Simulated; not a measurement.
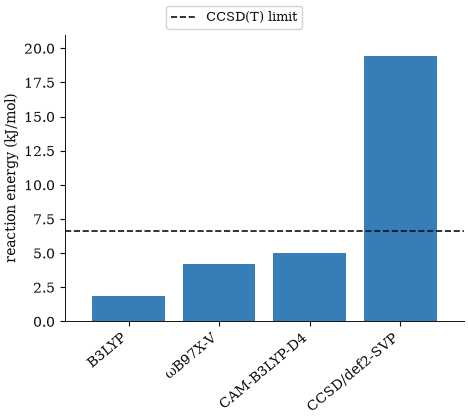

Electronic reaction energy of C₂H₇NSn (C[CH2][Sn][NH2]) [singlet] + AlHSF₂ ([F][Al]([F])[SH]) → CH₃AlF₂S (C[S][Al]([F])[F]) + CH₅NSn ([CH3][Sn][NH2]) [singlet] (SMILES in brackets) at several levels (functionals in def2-TZVPP unless a basis is named), isolated molecules at PBE0-D4 triple-zeta geometries, minima by their frequencies, no zero-point or thermal terms. The line is frozen-core CCSD(T) at the basis limit (MP2 extrapolated from triple and quadruple zeta, plus CCSD(T) less MP2 in a smaller set). No dispersion term is added to B3LYP. The distance of CCSD/def2-SVP to the limit includes basis error. Core potentials past Kr.

**What range do the values span, the line included?**

From 1.9 kJ/mol (B3LYP) to 19.4 kJ/mol (CCSD/def2-SVP).

**Give the values.**

```csv
level,kJ/mol,less CCSD(T) limit
B3LYP,1.9,−4.8
ωB97X-V,4.2,−2.4
CAM-B3LYP-D4,5.0,−1.6
CCSD/def2-SVP,19.4,12.8
CCSD(T) limit,6.7,0.0
```

Known limits of this run: outer-core shells are correlated without core-valence functions, which makes the correlated values less sure; spin-orbit coupling is left out, and with Sn it can shift these values; one conformer of each flexible molecule.
